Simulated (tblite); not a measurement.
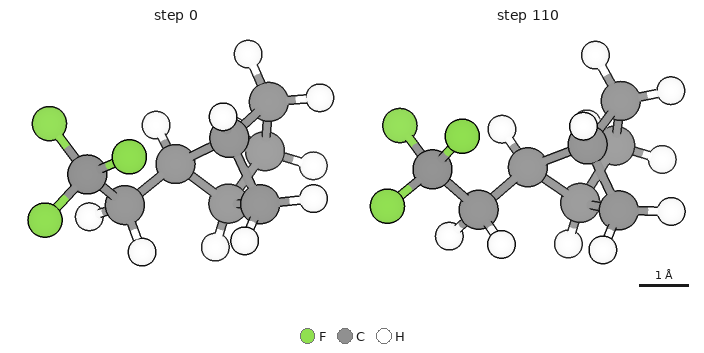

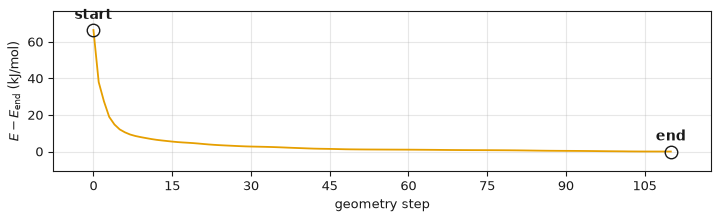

First and last geometry of a relaxation of C$_{8}$H$_{11}$F$_{3}$, with the history of the run. Style: ball-and-stick. Shown at a tilt.

Theory: GFN2-xTB geometry optimisation, gas phase (tblite). 

### What do the curves and the structures tell?

It converged. Over 110 geometry steps the energy falls by 66.4 kJ/mol. The largest move after the best rigid fit is that of an F atom, 0.59 Å. By element the largest moves are F 0.59 Å, H 0.50 Å, C 0.22 Å. Near-neighbour distances that change, for instance: C–C 1.485 → 1.544 Å, C–F 1.387 → 1.345 Å, C–C 1.488 → 1.524 Å, C–C 1.510 → 1.543 Å. Among the angles between lasting bonds that change: C–C–H 108.6° → 116.9°, F–C–F 112.5° → 106.4°, C–C–H 114.2° → 108.6°. Among other motions, torsion angles change about C–C by about 25°.
